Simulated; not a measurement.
## Single-point calculation of Tl

System: Tl (Im-3m, 1 atom in the cell).
Method: DFT, PBE, PAW with the program's default frozen-core files, scalar-relativistic, no spin polarisation.

Its volume is 0.69 times that of the source entry. It belongs to a series of runs on one base structure; here: volume scaled by 0.693, to set the pressure.

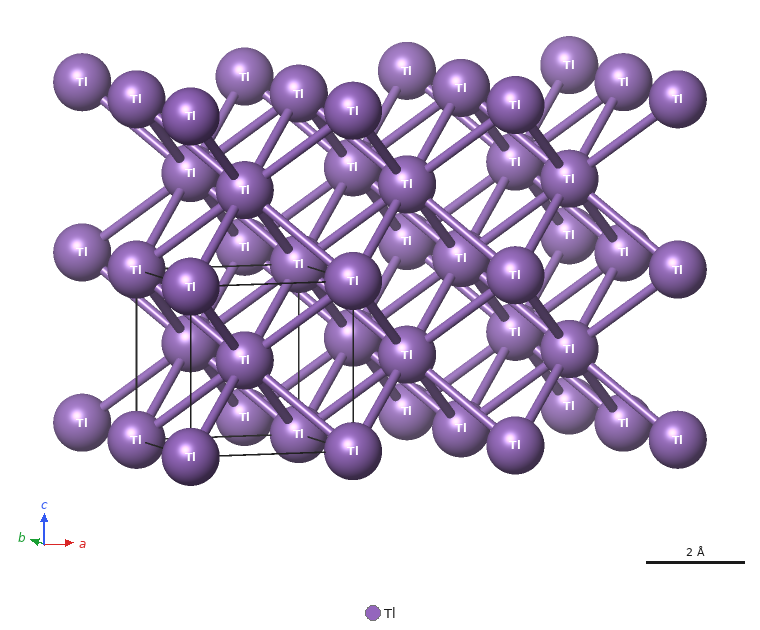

The input geometry (ball-and-stick view of the cell 2 times as large as that of the calculation, set on its symmetry axes, repeated 3 × 2 × 2, seen slightly off an axis). An atom can appear more than once, as a periodic image.

### The input
```yaml
crystal:
  lattice:
    - [-1.760434611, 1.760434611, 1.760434611]
    - [1.760434611, -1.760434611, 1.760434611]
    - [1.760434611, 1.760434611, -1.760434611]
  atoms:
    - { symbol: Tl, position: [0.0, 0.0, 0.0] }
kpoints:
  mp_grid: { grid: [15, 15, 15] }
scf:
  occupations: { method: fermi_dirac, width: 0.05 }
hamiltonian:
  xc: pbe
  pseudopotentials: { kind: paw }
output:
  forces: true
  stress: true
  eigenvalues: true
```

Machine: 1 thread of Arm Neoverse V1, 24 GiB of memory available, shared host.

Launch command:
```bash
dft run input.yaml --threads 1 --pin off --max-ram 3584MiB --backend cpu --events-out ev --progress --plain --runs-dir out
```

### What the program printed
```
Engine: dft, aarch64-unknown-linux-gnu
Pseudopotentials: kind: paw
Pseudopotential: Tl, paw, valence charge 13, recommended cutoff 420 eV (normal), Tl.paw
Functional definition: PBE
  parameter kappa = 0.804
  parameter beta = 0.06672455060314922
  exchange = pbe_x(kappa = kappa, mu = beta*pi^2/3)
  correlation = pbe_c(beta = beta)
Crystal: 1 atoms, lattice volume = 21.823 Å³
Basis set: ecut = 420 eV, 429 PW (Γ), exchange–correlation on 48×48×48 points (8 copies of the dense FFT grid, shifted against one another)
Bands: 11, of which v1, the nominal top of the filled ones, is band 7 counted from 1 (6 counted from 0)
Symmetry: 48 space group operations
Space group: Im-3m (ITA 229), of the structure as read, at distance tolerance 2.8e-5 Å
k-points: 120 of 3375
Non-local potential: Tl, projectors of the file, l = 0: 2, l = 1: 2, l = 2: 2, l = 3: 1
PAW form: soft (Blöchl's): semilocal exchange-correlation on the pseudo side does not see the compensation charge
PAW one-centre angular grid: Tl, 590 points (default); XC on 64 Gauss nodes
Initial density: superposition of atomic densities (neutral atoms: chi_scale 0, normalization atom), corrected by the library's trained network
Initial wavefunctions: pseudopotential atomic-orbital guess
Functional: x = pbe(κ = 0.804, μ = 0.2195149727645171), c = pbe(β = 0.06672455060314922)
SCF iter   1: F=—  HF=-11443.620792 eV  |F-HF|=—  |Δ(HF+E_count)|=         —  Δρ=1.26e-3  dr2=2.21e-4  ethr=1.77e-3  ⟨swp⟩=5.7  Hψ=8610  notcnv=0
preconditioner: auto → none  [metal: Δε(μ)=0.098 eV  Ē_g=19.552 eV  σ=0.050 eV  W_gap=0.44  n_scr=0 (ndim 8)  ℏωp=28.7 eV  f_vac=0.000  D(μ)=0.44/eV (n_scr^D=0)]
SCF iter   2: F=—  HF=-11443.620383 eV  |F-HF|=—  |Δ(HF+E_count)|=   4.09e-4  Δρ=4.76e-4  dr2=3.97e-5  ethr=1.70e-6  ⟨swp⟩=2.1  Hψ=2980  notcnv=0
SCF iter   3: F=—  HF=-11443.620375 eV  |F-HF|=—  |Δ(HF+E_count)|=   8.13e-6  Δρ=2.56e-4  dr2=5.61e-6  ethr=3.06e-7  ⟨swp⟩=2.3  Hψ=2018  notcnv=0
SCF iter   4: F=—  HF=-11443.620382 eV  |F-HF|=—  |Δ(HF+E_count)|=   6.54e-6  Δρ=7.74e-5  dr2=1.44e-6  ethr=4.31e-8  ⟨swp⟩=2.0  Hψ=2048  notcnv=0
SCF iter   5: F=—  HF=-11443.620381 eV  |F-HF|=—  |Δ(HF+E_count)|=   5.52e-7  Δρ=2.09e-5  dr2=1.13e-7  ethr=1.11e-8  ⟨swp⟩=2.5  Hψ=2079  notcnv=0
SCF iter   6: F=-11443.620381 eV  HF=-11443.620381 eV  |F-HF|=1.73e-9  |Δ(HF+E_count)|=   4.32e-8  Δρ=2.96e-6  dr2=2.21e-9  ethr=7.69e-10  ⟨swp⟩=5.0  Hψ=4147  notcnv=0
SCF 1 converged in 6 iterations: F = -11443.620381 eV  dr2 = 2.21e-9
  greatest PAW one-centre occupation: 0.961 electrons in one spin orbital (limit 2), on the Tl atom at site 0 (counted from 0), in its partial waves of l = 2
```

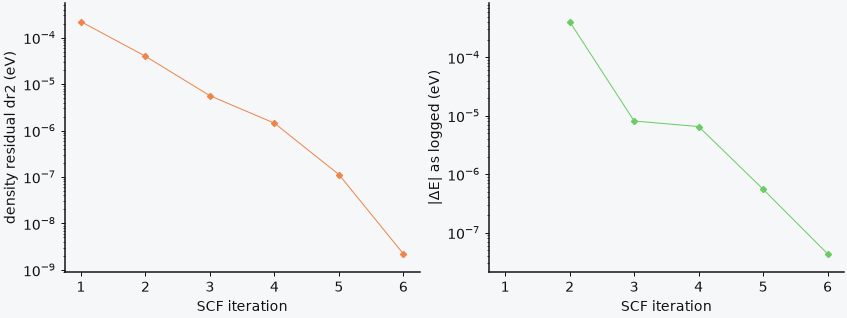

Convergence of the self-consistent field: density residual dr2 and size of the energy change against the SCF iteration. The residual falls at every step.

```
SCF converged after 6 iterations
Free energy (F): -11443.620381 eV
Harris-Foulkes:  -11443.620381 eV  (|F-HF|=1.73e-9)
Internal energy: -11443.616739 eV  (E = F + TS)
E sigma→0 (E₀):  -11443.618560 eV
Entropy (-TS):   -0.003642 eV (-3.642 meV/atom)
Fermi energy:    15.084128 eV
--- Per-component energies (eV) ---
  E_band       = 60.312420
  E_kinetic    = 337.926621
  E_local      = -711.149173  (includes V_loc(G=0)·N_el)
  E_nonlocal   = 317.364085
  E_hartree    = 267.159755
  E_xc         = -232.812552
  E_vxc        = -145.039988  (∫ρ·V_xc dr)
  E_paw        = -10164.430212  (= ΣΔE_a)
  E_vpaw       = -273.107104  (= ΣTr[D̂ρ^β])
  E_aug_tail   = 0.000033  (compensation charges beyond the density's cutoff)
  E_ewald      = -1257.675296
  E_smearing   = -0.003642  (= −TS)
  E_closure    = -0.000000  (closes the sum)
  Σ components = -11443.620381   (vs F -11443.620381, Δ=0.00e0)
--- Forces (eV/Å), atoms counted from 1 ---
  atom   1  Tl    -0.00000000     0.00000000     0.00000000
  max |Σ_I F_I| component: 2.38e-31 eV/Å
--- Stress (GPa, compression-positive) ---
       25.909572       0.000000      -0.000000
       -0.000000      25.909572       0.000000
        0.000000       0.000000      25.909572
  P = ⅓ Tr σ = 25.9096 GPa (259.096 kbar)
--- Band table (eV; the first three rows and the last of 120) ---
  k-point 0: bands = ["2.6129", "2.6129", "2.6129", "2.7046", "3.4110", "3.4110", "27.6912", "27.6912", "27.6912", "29.0670", "29.0670"]
  k-point 1: bands = ["2.5963", "2.6124", "2.6644", "2.8411", "3.3936", "3.4114", "27.0027", "27.5654", "27.7247", "28.1764", "28.5213"]
  k-point 2: bands = ["2.5496", "2.5869", "2.8126", "3.2359", "3.3847", "3.4127", "24.5163", "26.7106", "27.2844", "27.7762", "27.8151"]
  k-point 119: bands = ["2.1205", "2.1313", "3.8012", "3.8012", "3.8126", "14.4264", "16.3682", "16.3682", "16.8347", "22.5613", "22.8485"]
```

### Key numbers

```csv
quantity,value
outcome,converged
space group (tolerance 0.01 Å),Im-3m (229)
electrons treated,13
free energy,−11443.6204 eV
Fermi energy,15.084 eV
pressure,25.91 GPa
largest force (length of the vector),under 0.001 eV/Å
wall time,1.8 s
peak memory,0.28 GiB
```

### Notes

Spin–orbit coupling is left out, which matters for Tl. The cell is under a pressure of 26 GPa at this level, so it is not at its equilibrium volume.
